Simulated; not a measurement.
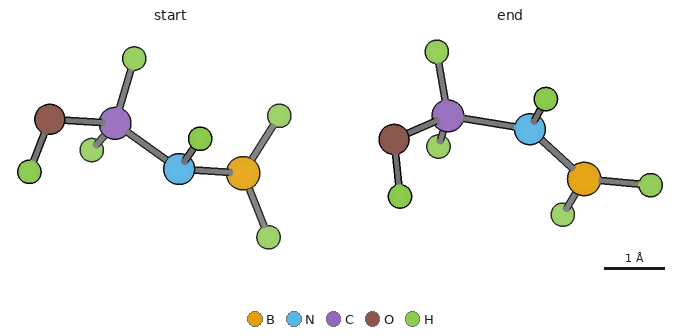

The structure of CH6BNO (coarse preliminary run) before (left) and after (right) a relaxation, at one scale.

The picture is a ball-and-stick view, seen at a tilt.

The start comes from a force field.

Level of theory: RKS PBE-D4/def2-SVP.

Input file:
```yaml
crystal:
  periodic: [false, false, false]
  atoms:
    - {symbol: B, position_ang: [-1.195900, 0.894700, -0.482800]}
    - {symbol: N, position_ang: [0.226000, 0.548300, -0.386700]}
    - {symbol: C, position_ang: [0.334500, -0.679500, 0.381200]}
    - {symbol: O, position_ang: [1.793300, -1.027800, 0.475000]}
    - {symbol: H, position_ang: [-1.746500, 1.034600, -1.575200]}
    - {symbol: H, position_ang: [-1.877300, 1.180900, 0.477100]}
    - {symbol: H, position_ang: [0.735700, 1.323100, 0.139400]}
    - {symbol: H, position_ang: [-0.167800, -1.495500, -0.085400]}
    - {symbol: H, position_ang: [-0.014200, -0.516200, 1.471700]}
    - {symbol: H, position_ang: [1.995300, -1.313700, -0.411300]}
basis:
  gaussian: {orbitals: def2-SVP}
hamiltonian: {xc: pbe, dispersion: d4}
relax: {f_tol: 0.03, max_steps: 200}
```

Launched with:
```bash
dft run in.yaml --threads 2 --pin off --events-out ev --progress --plain --max-ram 4352MiB
```

Question: Summarise the run.

Answer: The atom that moves furthest after the best rigid fit is H6 (1.60 Å). By element the largest moves are H 1.60 Å, N 0.73 Å, O 0.35 Å, C 0.18 Å, B 0.15 Å. Near-neighbour distances that change, for instance: C3–O4 1.503 → 1.406 Å, B1–N2 1.467 → 1.399 Å, C3–H8 1.066 → 1.115 Å, C3–H9 1.156 → 1.111 Å. Among the angles between lasting bonds that change: B1–N2–C3 107.9° → 127.0°, B1–N2–H7 108.9° → 120.2°, H5–B1–H6 115.1° → 122.3°. After 16 geometry steps the energy has fallen by 1.932 eV. The largest force component goes from 3.4 to 0.02 eV/Å. Cost: 26 s on 2 threads of Arm Neoverse V1, with other jobs on the host.
